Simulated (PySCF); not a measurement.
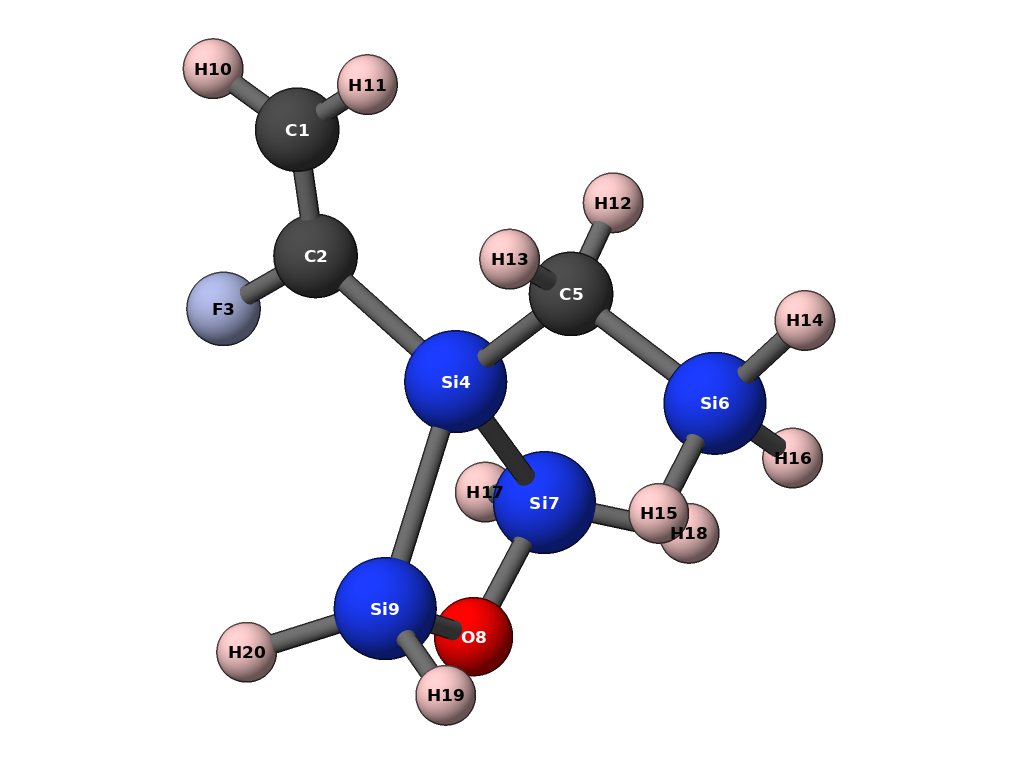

The computed structure is the end point of a GFN2-xTB optimisation. No frequency run is at hand to confirm it as a minimum. Properties computed with GIAO PBE0/pcSseg-1 NMR shielding, non-relativistic, gas phase (PySCF 2.14.0). Principal shieldings σ11 ≤ σ22 ≤ σ33, span Ω = σ33 − σ11, skew κ = 3(σiso − σ22)/Ω.

Give the shielding tensors of the O atoms.

```json
{"atom": "O8", "σ11": "127.4", "σ22": "325.8", "σ33": "379.4", "σiso": "277.5", "Ω": "251.9", "κ": "−0.57"}
```

Shieldings and span in ppm.

The geometry is semi-empirical. Around Si such bond lengths and angles can be off by a tenth of an ångström or more and by several degrees, and values that hang on the shape move with them.

Time and hardware: the PBE0/pcSseg-1 NMR shielding run behind this (20 atoms in its input) needed 1.7 min on one thread of Arm Neoverse N1, with a peak memory of 1.1 GiB. The host was shared with other jobs, which can slow a run.
